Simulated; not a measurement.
# Geometry relaxation, with input and output: Ga

- system: Ga (P6₃/mmc, 2 atoms in the cell)
- method: DFT, LDA, PAW with the program's default frozen-core files, scalar-relativistic, no spin polarisation

Its volume is 0.58 times that of the source entry. It belongs to a series of runs on one base structure; here: shape and atoms relaxed at 0.58 of the volume.

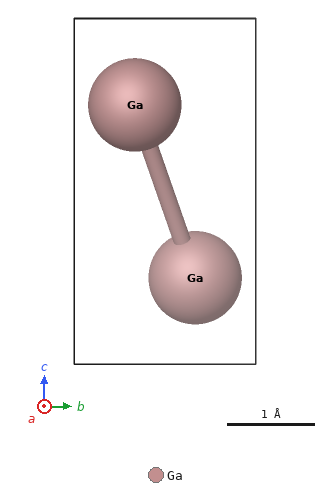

Fig. 1: The starting structure (ball-and-stick view of the cell of the calculation, along the a axis). An atom can appear more than once, as a periodic image.

## Input
```yaml
crystal:
  lattice:
    - [2.4063589406, 0.0, 0.0]
    - [-1.2031794703, 2.0839679732, 0.0]
    - [0.0, 0.0, 3.9771118071]
  atoms:
    - { symbol: Ga, position: [0.3333333333, 0.6666666667, 0.25] }
    - { symbol: Ga, position: [0.6666666667, 0.3333333333, 0.75] }
kpoints:
  mp_grid: { grid: [16, 16, 9] }
scf:
  occupations: { method: fermi_dirac, width: 0.05 }
hamiltonian:
  xc: lda
  pseudopotentials: { kind: paw }
output:
  forces: true
  stress: true
relax:
  f_tol: 0.005
  max_steps: 30
  cell: { stress_tol: 0.38, fix: [volume] }
```

Launched with:
```bash
dft run input.yaml --threads 1 --pin off --max-ram 2048MiB --backend cpu --events-out ev --progress --plain --runs-dir out
```

## Log
```
Engine: dft, x86_64-unknown-linux-gnu
Pseudopotentials: kind: paw
Pseudopotential: Ga, paw, valence charge 13, recommended cutoff 420 eV (normal), Ga.paw
Functional definition: SPW92
  exchange = slater_x
  correlation = pw_c
Crystal: 2 atoms, lattice volume = 19.944 Å³
Basis set: ecut = 420 eV, 379 PW (Γ)
Bands: 17, of which v1, the nominal top of the filled ones, is band 13 counted from 1 (12 counted from 0)
Symmetry: 24 space group operations
Space group: P63/mmc (ITA 194), of the structure as read, at distance tolerance 2.7e-5 Å
k-points: 150 of 2304
Non-local potential: Ga, projectors of the file, l = 0: 2, l = 1: 2, l = 2: 3, l = 3: 1
PAW form: soft (Blöchl's): semilocal exchange-correlation on the pseudo side does not see the compensation charge
PAW frozen core: Ga, regenerated for the run's functional, and the local potential with it (the file was generated under x = pbe(κ = 0.804, μ = 0.2195149727645171), c = pbe(β = 0.06672455060314922))
PAW one-centre angular grid: Ga, 590 points (default); XC on 64 Gauss nodes
Initial density: superposition of atomic densities (neutral atoms: chi_scale 0, normalization atom), corrected by the library's trained network
Initial wavefunctions: pseudopotential atomic-orbital guess
Functional: x = slater, c = lda
SCF iter   1: F=—  HF=-7410.363188 eV  |F-HF|=—  |Δ(HF+E_count)|=         —  Δρ=9.75e-3  dr2=9.76e-3  ethr=1.77e-3  ⟨swp⟩=5.1  Hψ=12728  notcnv=0
preconditioner: auto → none  [metal: Δε(μ)=0.093 eV  Ē_g=21.330 eV  σ=0.050 eV  W_gap=0.39  n_scr=2 (ndim 8)  ℏωp=42.4 eV  f_vac=0.000  D(μ)=0.46/eV (n_scr^D=2)  sad-step TF]
SCF iter   2: F=—  HF=-7410.361312 eV  |F-HF|=—  |Δ(HF+E_count)|=   1.88e-3  Δρ=6.11e-3  dr2=4.25e-3  ethr=3.75e-5  ⟨swp⟩=1.8  Hψ=4033  notcnv=0  defer=1
SCF iter   3: F=—  HF=-7410.359906 eV  |F-HF|=—  |Δ(HF+E_count)|=   1.41e-3  Δρ=2.24e-4  dr2=4.47e-6  ethr=1.63e-5  ⟨swp⟩=2.4  Hψ=4438  notcnv=0  defer=1
SCF iter   4: F=—  HF=-7410.359920 eV  |F-HF|=—  |Δ(HF+E_count)|=   1.46e-5  Δρ=3.19e-4  dr2=8.64e-6  ethr=1.72e-8  ⟨swp⟩=2.1  Hψ=4629  notcnv=0  defer=1
SCF iter   5: F=—  HF=-7410.359924 eV  |F-HF|=—  |Δ(HF+E_count)|=   4.23e-6  Δρ=1.39e-4  dr2=2.00e-6  ethr=1.72e-8  ⟨swp⟩=2.2  Hψ=4749  notcnv=0  defer=1
SCF iter   6: F=-7410.359920 eV  HF=-7410.359920 eV  |F-HF|=6.55e-9  |Δ(HF+E_count)|=   4.31e-6  Δρ=3.24e-6  dr2=9.47e-10  ethr=3.85e-10  ⟨swp⟩=4.1  Hψ=13038  notcnv=0
SCF 1 converged in 6 iterations: F = -7410.359920 eV  dr2 = 9.47e-10
  greatest PAW one-centre occupation: 0.994 electrons in one spin orbital (limit 2), on the Ga atom at site 1 (counted from 0), in its partial waves of l = 2
relax step   1: F+E_penalty+E_count = -7410.35992016 eV  Δ(F+E_penalty+E_count) = +0.000e0 eV  max|allowed force component| = 9.021e-17 eV/Å  Δτ_max = 0.0000 Å  P = +130.614 GPa  Ω = 19.944 Å³  fix = [volume]  reactions: volume +130.614 GPa  (6 SCF iters, dr2 threshold 1.00e-7 eV, accepted)
Initial density: handed on by an earlier stage of this run
Initial wavefunctions: those handed on with the density
iter 1 solved again at ethr=5.08e-9 eV; its pass at ethr=3.10e-3 eV (dr2=1.32e-6 eV) is discarded
SCF iter   1: F=—  HF=-7410.359982 eV  |F-HF|=—  |Δ(HF+E_count)|=         —  Δρ=9.45e-5  dr2=1.45e-6  ethr=5.08e-9  ⟨swp⟩=2.2  Hψ=14633  notcnv=0
preconditioner: auto → none  [metal: Δε(μ)=0.072 eV  Ē_g=21.291 eV  σ=0.050 eV  W_gap=0.31  n_scr=2 (ndim 8)  ℏωp=42.4 eV  f_vac=0.000  D(μ)=0.49/eV (n_scr^D=2)]
SCF iter   2: F=—  HF=-7410.359982 eV  |F-HF|=—  |Δ(HF+E_count)|=   4.63e-7  Δρ=3.82e-5  dr2=2.16e-7  ethr=5.08e-9  ⟨swp⟩=1.1  Hψ=2566  notcnv=0
SCF iter   3: F=-7410.359982 eV  HF=-7410.359982 eV  |F-HF|=3.41e-10  |Δ(HF+E_count)|=   7.60e-8  Δρ=2.68e-6  dr2=5.11e-10  ethr=7.69e-10  ⟨swp⟩=4.0  Hψ=8690  notcnv=0
SCF 2 converged in 3 iterations: F = -7410.359982 eV  dr2 = 5.11e-10
relax step   2: F+E_penalty+E_count = -7410.35998177 eV  Δ(F+E_penalty+E_count) = -6.161e-5 eV  max|allowed force component| = 4.857e-17 eV/Å  Δτ_max = 0.0000 Å  P = +130.617 GPa  Ω = 19.944 Å³  energy of the carried Pulay correction = +1.581e-6 eV  fix = [volume]  reactions: volume +130.617 GPa  (3 SCF iters, dr2 threshold 2.00e-7 eV, accepted)
Initial wavefunctions: pseudopotential atomic-orbital guess (no wavefunctions were taken with the density)
iter 1 solved again at ethr=4.07e-9 eV; its pass at ethr=3.10e-3 eV (dr2=1.06e-6 eV) is discarded
SCF iter   1: F=—  HF=-7410.359964 eV  |F-HF|=—  |Δ(HF+E_count)|=         —  Δρ=4.02e-4  dr2=6.63e-7  ethr=4.07e-9  ⟨swp⟩=4.2  Hψ=21960  notcnv=0
SCF iter   2: F=—  HF=-7410.359973 eV  |F-HF|=—  |Δ(HF+E_count)|=   9.30e-6  Δρ=2.01e-4  dr2=1.66e-7  ethr=2.55e-9  ⟨swp⟩=1.0  Hψ=2553  notcnv=0
SCF iter   3: F=-7410.359976 eV  HF=-7410.359976 eV  |F-HF|=1.47e-9  |Δ(HF+E_count)|=   3.11e-6  Δρ=2.26e-6  dr2=4.73e-10  ethr=4.44e-12  ⟨swp⟩=4.1  Hψ=11379  notcnv=0
SCF 3 converged in 3 iterations: F = -7410.359976 eV  dr2 = 4.73e-10
relax step   3: F+E_penalty+E_count = -7410.35997649 eV  Δ(F+E_penalty+E_count) = +5.283e-6 eV  max|allowed force component| = 5.089e-17 eV/Å  Δτ_max = 0.0000 Å  P = +130.617 GPa  Ω = 19.944 Å³  fix = [volume]  reactions: volume +130.617 GPa  stress off target by 3.28e-1 GPa on what of the cell is left free  SCF on the basis re-selected at this cell (its energy is not comparable with the rows above)  (3 SCF iters)
```

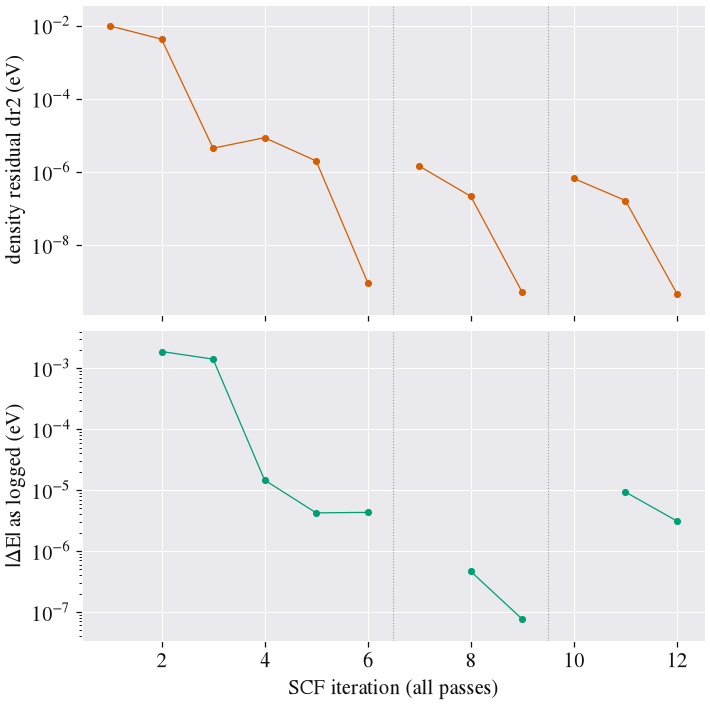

Fig. 2: Convergence of the self-consistent field: density residual dr2 and size of the energy change against the SCF iteration. The dotted lines part the SCF passes of the relaxation: geometry steps, rejected trials and re-solves on a re-selected basis. The passes take 6, 3 and 3 iterations.

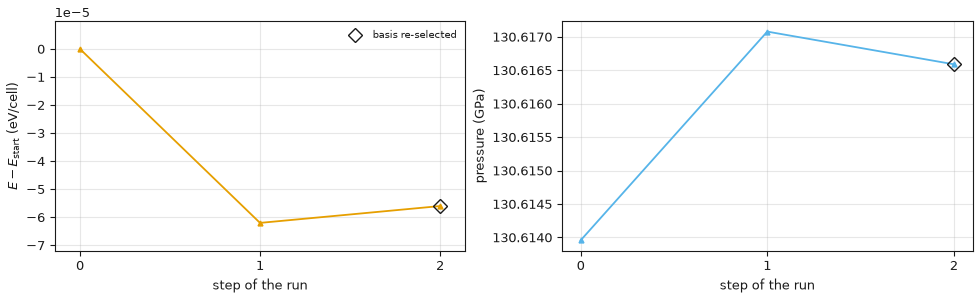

Fig. 3: Progress of the relaxation, step by step (the first geometry is step 0 here and step 1 in the log). The atoms keep their places relative to the cell (all moves are under 0.005 Å). The space group stays P6_3/mmc (No. 194). After 1 geometry step the energy has fallen by 0.1 meV per cell of the calculation. All forces vanish by symmetry, so only the cell relaxes. Pressure: 130.61 GPa at the start and 130.62 GPa at the end. A last SCF at the same geometry on a re-selected plane-wave basis shifts the energy by +0.0 meV per cell of the calculation. (Atoms are counted from 1 in the order of the input.)

```
basis re-selected at this cell: Δ(F+E_penalty+E_count) = +5.283e-6 eV, ΔP = -0.000 GPa vs the last step (what re-selecting the basis moved, of the pressure what is left beyond the Pulay correction that the steps carried, after the strain that the cell walked since its last selection, with what the two solves' SCF thresholds leave and, on support functions, any second-order correction that the steps lacked; it is no measure of the basis error at this ecutwfc). This SCF's stress stands 3.28e-1 GPa from its target on what of the cell is left free (relax.cell.stress_tol is 3.80e-1 GPa) and its largest allowed force component is 5.09e-17 eV/Å (relax.f_tol is 5.00e-3 eV/Å): within both
SCF converged after 3 iterations
Free energy (F): -7410.359976 eV
Harris-Foulkes:  -7410.359976 eV  (|F-HF|=1.47e-9)
Internal energy: -7410.355946 eV  (E = F + TS)
E sigma→0 (E₀):  -7410.357961 eV
Entropy (-TS):   -0.004031 eV (-2.015 meV/atom)
Fermi energy:    21.465036 eV
--- Per-component energies (eV) ---
  E_band       = 184.605006
  E_kinetic    = 252.449221
  E_local      = -2595.673351  (includes V_loc(G=0)·N_el)
  E_nonlocal   = 851.224447
  E_hartree    = 1310.460464
  E_xc         = -150.295485
  E_vxc        = -133.052735  (∫ρ·V_xc dr)
  E_paw        = -3816.676910  (= ΣΔE_a)
  E_vpaw       = -811.261694  (= ΣTr[D̂ρ^β])
  E_aug_tail   = -0.000210  (compensation charges beyond the density's cutoff)
  E_ewald      = -3265.301081
  E_core_change = 3.456960  (= ΣΔE_core)
  E_smearing   = -0.004031  (= −TS)
  E_closure    = 0.000000  (closes the sum)
  Σ components = -7410.359976   (vs F -7410.359976, Δ=0.00e0)
--- Forces (eV/Å), atoms counted from 1 ---
  atom   1  Ga     0.00000000     0.00000000     0.00000000
  atom   2  Ga    -0.00000000    -0.00000000     0.00000000
  max |Σ_I F_I| component: 4.63e-18 eV/Å
--- Stress (GPa, compression-positive) ---
      130.452440      -0.000000       0.000000
       -0.000000     130.452440      -0.000000
       -0.000000      -0.000000     130.944890
  P = ⅓ Tr σ = 130.6166 GPa (1306.166 kbar)
--- Relaxed structure (2 steps of the walk, 2 accepted, 1 SCFs on fresh bases) ---
  F+E_penalty+E_count = -7410.35997649 eV   max|allowed force component| = 5.089e-17 eV/Å   (the final SCF, on the basis selected at the relaxed cell)
  cell:  # Å, volume = 19.9443 Å³
    - [2.4055547791654814, 6.835775677760415e-34, -1.4884950679839672e-20]
    - [-1.2027773895827407, 2.083271548952372, 7.442475339919836e-21]
    - [-2.4601115028124275e-20, 0.0, 3.979771297191225]
  atoms:
    - { symbol: Ga, position: [0.3333333333333333, 0.6666666666666666, 0.25000000000000006] }
    - { symbol: Ga, position: [0.6666666666666666, 0.3333333333333333, 0.75] }
```

## Trajectory as extended XYZ (Å, eV, eV/Å), 3 frames, from step=1 to step=3
```
2
Lattice="2.4064 0.0000 0.0000 -1.2032 2.0840 0.0000 0.0000 0.0000 3.9771" Properties=species:S:1:pos:R:3:forces:R:3 step=1 energy=-7410.35992 pressure_GPa=130.61
Ga    0.0000    1.3893    0.9943    0.0000   0.0000   0.0000
Ga    1.2032    0.6947    2.9828    0.0000   0.0000   0.0000
2
Lattice="2.4056 0.0000 0.0000 -1.2028 2.0833 0.0000 0.0000 0.0000 3.9798" Properties=species:S:1:pos:R:3:forces:R:3 step=2 energy=-7410.35998 pressure_GPa=130.62
Ga    0.0000    1.3888    0.9949    0.0000   0.0000   0.0000
Ga    1.2028    0.6944    2.9848    0.0000   0.0000   0.0000
2
Lattice="2.4056 0.0000 0.0000 -1.2028 2.0833 0.0000 0.0000 0.0000 3.9798" Properties=species:S:1:pos:R:3:forces:R:3 step=3 energy=-7410.35998 pressure_GPa=130.62
Ga    0.0000    1.3888    0.9949    0.0000   0.0000   0.0000
Ga    1.2028    0.6944    2.9848    0.0000   0.0000   0.0000
```

## Key numbers

```csv
quantity,value
outcome,converged
space group (tolerance 0.01 Å),P6₃/mmc (194)
electrons treated,26
free energy,−7410.3600 eV
Fermi energy,21.465 eV
pressure,130.62 GPa
final volume,19.94 Å³
largest force (length of the vector) at the end,under 0.001 eV/Å
final cell,"a = 2.406 Å, b = 2.406 Å, c = 3.980 Å, α = 90.00°, β = 90.00°, γ = 120.00°"
hardware,"1 thread of Intel Xeon @ 2.50GHz (Skylake/Cascade Lake), 32 GiB of memory available, shared host"
wall time,7.7 s
peak memory,0.39 GiB
```

## Remarks

The cell is under a pressure of 131 GPa at this level, so it is not at its equilibrium volume.
